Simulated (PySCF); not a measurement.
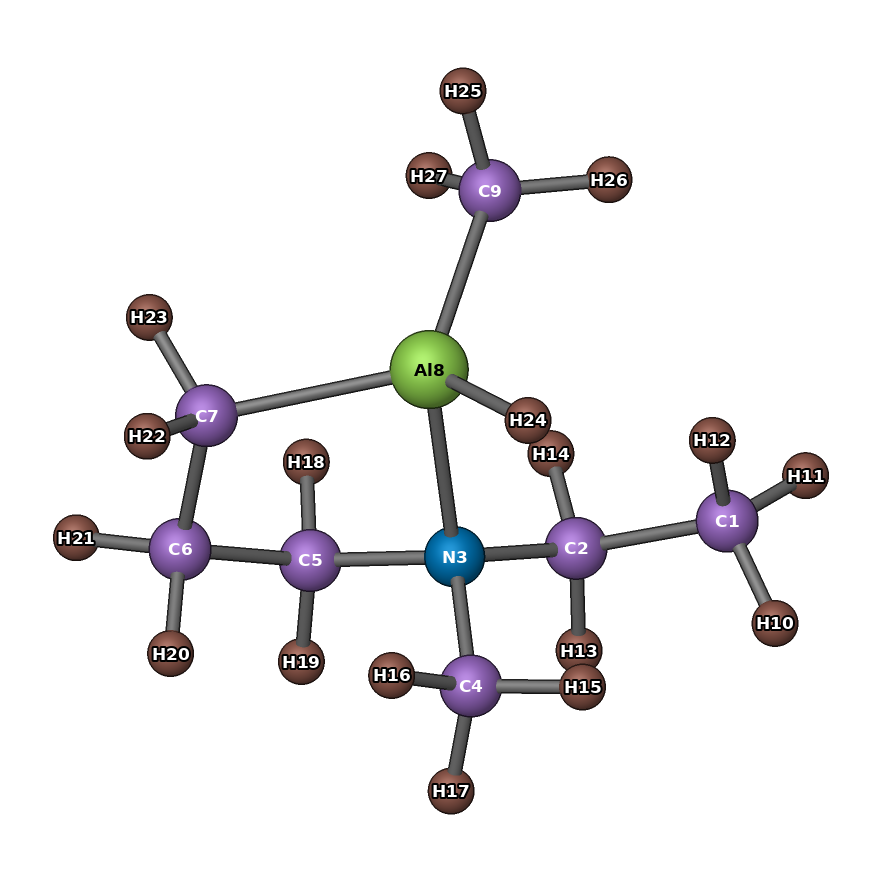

The questions are on IAO charges. The computed structure is the end point of a GFN2-xTB optimisation. No frequency run is at hand to confirm it as a minimum. Method: PBE0/pcSseg-1, gas phase (PySCF 2.14.0).

List the IAO charges.

```
atom  value (e)
  C1      −0.42
  C2      −0.14
  N3      −0.19
  C4      −0.30
  C5      −0.15
  C6      −0.25
  C7      −0.62
 Al8       0.74
  C9      −0.79
 H10       0.14
 H11       0.15
 H12       0.16
 H13       0.13
 H14       0.15
 H15       0.16
 H16       0.16
 H17       0.13
 H18       0.14
 H19       0.12
 H20       0.13
 H21       0.14
 H22       0.13
 H23       0.13
 H24      −0.24
 H25       0.14
 H26       0.13
 H27       0.13
```

The geometry is semi-empirical. Around Al such bond lengths and angles can be off by a tenth of an ångström or more and by several degrees, and values that hang on the shape move with them.

The PBE0/pcSseg-1 NMR shielding run behind this (27 atoms in its input) needed 68 s on one thread (processor not recorded).
